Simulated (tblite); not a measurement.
## Run report: C$_{4}$H$_{3}$F$_{2}$NO, molecular dynamics

The run: molecular dynamics of C$_{4}$H$_{3}$F$_{2}$NO. Method and program: GFN2-xTB Langevin dynamics, gas phase (tblite 0.8.0).

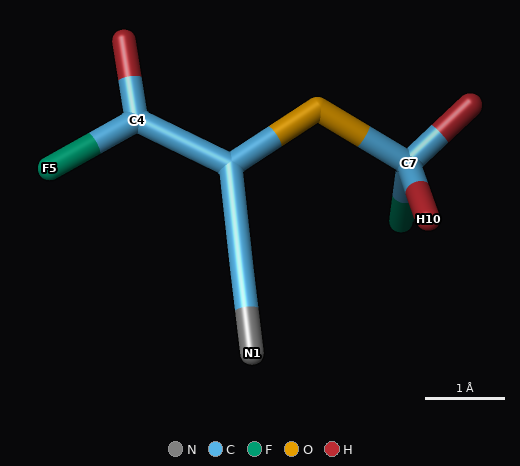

Figure 1. The input geometry (stick view, seen at a tilt; atoms are numbered from 1 in the order of the input). Bond lengths as drawn: C–C 1.34 to 1.42 Å, C–F 1.33 to 1.37 Å, C–H 1.08 to 1.10 Å, C–N 1.15 Å and C–O 1.38 Å.

## The input
```
{"job": {"kind": "md", "xc": "GFN2-xTB", "basis": "xTB", "temperature": 300, "steps": 2000, "every": 50}, "charge": 0, "multiplicity": 1}
N      0.220707     2.302178    -1.018966
C      0.418903     1.272393    -0.559090
C      0.653227    -0.003518     0.020403
C      1.866985    -0.568641    -0.003886
F      2.916293     0.045915    -0.543743
O     -0.372895    -0.676565     0.647281
C     -1.659170    -0.259849     0.379658
F     -2.015849    -0.589898    -0.898407
H      2.091814    -1.534871     0.420045
H     -1.797381     0.828261     0.472233
H     -2.317211    -0.812736     1.058509
```

The first line tells a small driver script what to run in tblite; the rest is the geometry in Å.

Machine: 1 CPU thread, shared host.

Launched with:
```bash
OMP_NUM_THREADS=1 python <driver script> task.json out
```

## The program's output
```
t/fs     T/K      E/eV
    0.0   263.2   -720.20998
   25.0   154.2   -719.98831
   50.0   160.3   -719.95358
   75.0   128.4   -719.98129
  100.0   164.9   -719.99814
  125.0   178.6   -719.99257
  150.0   339.3   -720.07590
  175.0   215.3   -719.93894
  200.0   267.7   -719.96869
  225.0   217.9   -719.96172
  250.0   253.9   -719.96076
  275.0   213.7   -719.96746
  300.0   202.0   -719.96070
  325.0   278.4   -719.92802
  350.0   350.6   -719.99800
  375.0   265.7   -719.94877
  400.0   271.9   -719.88328
  425.0   257.4   -719.94278
  450.0   181.7   -719.81287
  475.0   320.5   -719.95241
  500.0   195.0   -719.65248
  525.0   326.2   -719.94150
  550.0   199.8   -719.80214
  575.0   206.2   -719.90571
  600.0   280.8   -719.85920
  625.0   279.6   -719.84966
  650.0   316.4   -719.99864
  675.0   351.1   -719.91390
  700.0   290.6   -719.88172
  725.0   271.2   -719.93150
  750.0   326.6   -719.91038
  775.0   229.6   -719.80651
  800.0   325.3   -719.98259
  825.0   224.6   -719.94478
  850.0   269.5   -719.85577
  875.0   301.9   -719.95327
  900.0   222.0   -719.96607
  925.0   210.1   -720.02840
  950.0   213.8   -719.98332
  975.0   313.6   -720.01427
 1000.0   304.8   -719.86023
```

## Trajectory as extended XYZ (Å, eV, eV/Å), 9 of the 41 frames kept, from step=0 to step=40
```
11
Properties=species:S:1:pos:R:3:forces:R:3 step=0 time_fs=0.0 energy=-720.20998 temperature=263.2
N     0.2207    2.3022   -1.0190    0.0017   0.0047   0.0002
C     0.4189    1.2724   -0.5591   -0.0040  -0.0066  -0.0025
C     0.6532   -0.0035    0.0204    0.0021   0.0018   0.0014
C     1.8670   -0.5686   -0.0039    0.0023   0.0045   0.0023
F     2.9163    0.0459   -0.5437    0.0016   0.0001  -0.0010
O    -0.3729   -0.6766    0.6473   -0.0013   0.0027   0.0013
C    -1.6592   -0.2598    0.3797   -0.0065  -0.0004   0.0002
F    -2.0158   -0.5899   -0.8984   -0.0008  -0.0001  -0.0004
H     2.0918   -1.5349    0.4200   -0.0020  -0.0041  -0.0008
H    -1.7974    0.8283    0.4722    0.0034  -0.0028   0.0005
H    -2.3172   -0.8127    1.0585    0.0034   0.0002  -0.0013
11
Properties=species:S:1:pos:R:3:forces:R:3 step=5 time_fs=125.0 energy=-719.99257 temperature=178.6
N     0.2081    2.1512   -1.0174   -0.0437  -1.8459   1.1450
C     0.2721    1.1171   -0.4880    0.2464   1.4834  -1.1217
C     0.4774   -0.2059    0.0086   -0.0822  -0.3582   0.2616
C     1.7003   -0.7765   -0.1110   -0.4529  -0.3266   0.8941
F     2.7471   -0.0276   -0.4239    0.2205   0.0943  -0.4211
O    -0.5761   -0.8833    0.6261    0.7260   0.4993  -0.5888
C    -1.8627   -0.4428    0.3440    0.1927  -1.4196   0.6816
F    -2.3008   -1.0801   -0.7955    0.0613   0.7081   0.0767
H     2.0107   -1.7847    0.2262   -0.5296   0.7029  -0.2885
H    -1.9111    0.6516    0.2671   -0.3611  -0.2149  -0.2585
H    -2.4564   -0.9096    1.1687    0.0226   0.6772  -0.3802
11
Properties=species:S:1:pos:R:3:forces:R:3 step=10 time_fs=250.0 energy=-719.96076 temperature=253.9
N     0.0371    1.7126   -1.4812    0.3244  -2.6953   2.1676
C     0.1657    0.7887   -0.7669    0.0487   1.8190  -1.6727
C     0.3667   -0.3618    0.0832    0.9806   0.4877  -0.9753
C     1.5472   -0.9887    0.2636    0.2147   1.5111  -0.2865
F     2.6959   -0.4693   -0.1833   -0.0783  -0.1369  -0.1374
O    -0.6549   -0.9407    0.7236   -1.3402  -0.2555   0.7536
C    -1.9543   -0.5639    0.3840    0.3177  -0.8339   1.1891
F    -2.4020   -1.3853   -0.5866   -0.2597  -0.0302  -0.4413
H     1.6813   -1.7374    1.0005    0.0180  -0.7252   0.2202
H    -1.9636    0.4586    0.0437   -0.4233   0.5541  -0.2468
H    -2.5684   -0.7686    1.2968    0.1973   0.3051  -0.5706
11
Properties=species:S:1:pos:R:3:forces:R:3 step=15 time_fs=375.0 energy=-719.94877 temperature=265.7
N     0.0737    0.9883   -1.6760   -0.0365  -0.4089   0.9603
C     0.1994    0.2917   -0.7642    0.5336   0.4981  -1.3379
C     0.4539   -0.7033    0.2047   -0.0012  -0.4226   0.2531
C     1.6531   -1.1613    0.6028    0.5764   1.6733  -0.8142
F     2.8246   -0.5687    0.2283   -1.0884  -0.6965   0.2615
O    -0.6338   -1.3413    0.7639    0.4530  -0.2288  -0.1965
C    -1.8680   -0.7926    0.5341   -0.3984  -0.2764   0.6680
F    -2.5434   -1.3958   -0.4959    0.4406   0.3148  -0.0642
H     1.7142   -1.9000    1.3518    0.3511  -0.6843   0.4565
H    -1.7627    0.2960    0.3327   -0.6270  -0.4068   0.0795
H    -2.4246   -1.0999    1.4438   -0.2032   0.6380  -0.2661
11
Properties=species:S:1:pos:R:3:forces:R:3 step=20 time_fs=500.0 energy=-719.65248 temperature=195.0
N     0.4326    0.7760   -1.2958    0.0713   0.3733  -0.0487
C     0.5136   -0.0367   -0.4975   -0.7837  -0.7694  -0.0530
C     0.5770   -1.1321    0.4198    1.7791   0.0684   0.5629
C     1.8674   -1.4396    0.7455    0.2851   0.8678  -1.5875
F     2.9005   -0.8597   -0.0260   -1.6676  -0.7386   1.3548
O    -0.5304   -1.7539    0.9832    2.3867   0.7641  -1.0469
C    -1.7209   -1.1858    0.7287   -1.8443   0.3789   0.9001
F    -2.1147   -1.0725   -0.5902    0.6219  -0.0433   0.6056
H     2.2841   -2.1357    1.4393   -0.1453  -0.2797   0.1513
H    -1.8793   -0.1462    1.2256    0.2116  -1.3257  -0.7943
H    -2.3216   -2.0000    1.1775   -0.9148   0.7041  -0.0444
11
Properties=species:S:1:pos:R:3:forces:R:3 step=25 time_fs=625.0 energy=-719.84966 temperature=279.6
N     0.4733    1.1716   -0.9082    0.0403  -0.7828   0.0341
C     0.6311    0.1299   -0.4471    0.8144  -0.0019   0.7633
C     0.8251   -1.0713    0.3547    0.3743   0.3890  -0.5265
C     2.0205   -1.6177    0.7332   -0.5992   0.1091  -0.7171
F     3.2325   -1.2093    0.2945   -0.9673   0.2249   0.1252
O    -0.3702   -1.6521    0.7586   -0.1329  -0.2977   0.1505
C    -1.5549   -0.9512    0.6543   -0.8462   1.2409   0.7817
F    -2.1894   -1.0486   -0.5804    0.7615  -0.0990   0.7551
H     2.1476   -2.5474    1.2902   -0.4372   0.3889  -0.0179
H    -1.4343    0.1651    0.8711    0.0374  -0.9614  -0.4935
H    -2.3154   -1.3011    1.4276    0.9549  -0.2099  -0.8548
11
Properties=species:S:1:pos:R:3:forces:R:3 step=30 time_fs=750.0 energy=-719.91038 temperature=326.6
N     0.6530    1.6210   -0.4894    0.0214   0.6776  -0.3391
C     0.6589    0.5204   -0.2014   -0.3340  -1.7604   0.8518
C     0.6013   -0.8438    0.3127   -1.3202   0.6859   0.6803
C     1.7000   -1.6110    0.2587   -1.1298  -0.1168  -0.2241
F     2.6859   -1.0764   -0.4408    0.9739  -0.3514  -0.0661
O    -0.5610   -1.2328    1.0467    1.2984   0.1399  -0.7391
C    -1.8124   -0.8020    0.6504   -0.2803   0.7193   1.3374
F    -2.0742   -1.1353   -0.6193   -0.2331  -0.4157  -0.5349
H     1.7912   -2.6577    0.5756    0.1467   0.7160  -0.1097
H    -1.9776    0.3192    0.7068    0.3281  -0.7644   0.0733
H    -2.5136   -1.3326    1.3750    0.5288   0.4700  -0.9301
11
Properties=species:S:1:pos:R:3:forces:R:3 step=35 time_fs=875.0 energy=-719.95327 temperature=301.9
N     0.1614    1.8699   -0.6337   -0.4408   2.3442  -0.4912
C     0.3461    0.7618   -0.5346    1.0904  -2.6180   0.4987
C     0.5737   -0.6000   -0.1605    0.4781  -0.5270  -0.1807
C     1.7008   -1.3570   -0.2864   -0.2928   2.3000  -0.6109
F     2.8435   -0.8704   -0.8337   -0.8800  -0.2605   0.3297
O    -0.4677   -1.2063    0.5078   -0.4580  -0.8878   0.2358
C    -1.7564   -0.7118    0.4099    0.5832   1.6115  -0.2570
F    -2.3361   -0.9246   -0.7964   -0.0799  -0.7956  -0.4735
H     1.8009   -2.3220    0.1159    0.0117  -0.8944   0.2752
H    -1.7252    0.3968    0.4236   -0.1652   0.0055   0.6034
H    -2.3963   -1.1223    1.1873    0.1532  -0.2778   0.0706
11
Properties=species:S:1:pos:R:3:forces:R:3 step=40 time_fs=1000.0 energy=-719.86023 temperature=304.8
N     0.2197    1.7465   -1.0440   -0.6893  -0.9411   0.4784
C     0.0836    0.6800   -0.6177    1.0178   1.3533  -0.7121
C     0.3660   -0.6172   -0.1605   -0.0310  -1.0395   0.7957
C     1.5807   -1.1926   -0.3073   -1.4072   1.7056  -0.3891
F     2.4837   -0.4856   -0.9560    0.9700  -0.3215  -0.2791
O    -0.5274   -1.3829    0.5552   -1.0649   0.4224   0.2882
C    -1.6801   -0.7576    1.0114   -0.4489  -0.3428  -1.3099
F    -2.4864   -0.3297   -0.0703    0.5433  -0.6854   0.8239
H     1.7607   -2.1626    0.0531    0.6437  -0.7923   0.1539
H    -1.5635    0.1336    1.5854    0.6426   0.9668   0.4774
H    -2.2315   -1.4690    1.6266   -0.1762  -0.3256  -0.3273
```

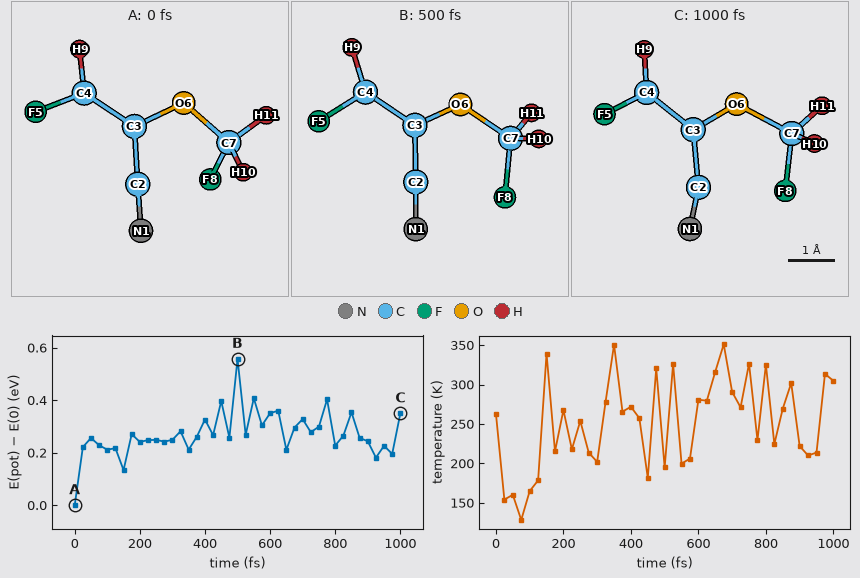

Figure 2. Frames of the molecular dynamics (ball-and-stick, seen at a tilt) above the curves, on which the letters mark them. The trajectory kept here has 41 frames over 1000 fs. The temperature starts at 263 K, ranges from 128 to 351 K and averages 269 K over the second half. The potential energy ends 0.350 eV above its first value. After an unweighted best fit of the last frame on the first, the root-mean-square displacement is 0.32 Å, and F8 has moved furthest (0.54 Å).

## Key numbers

| quantity | value |
| --- | --- |
| outcome | finished |
| mean temperature over the second half | 269 K |
| trajectory | 41 frames kept, 1000 fs |
| wall time | 25 s |
| peak memory | 0.18 GiB |

Hardware: one thread of AMD EPYC. The machine was shared with other jobs.
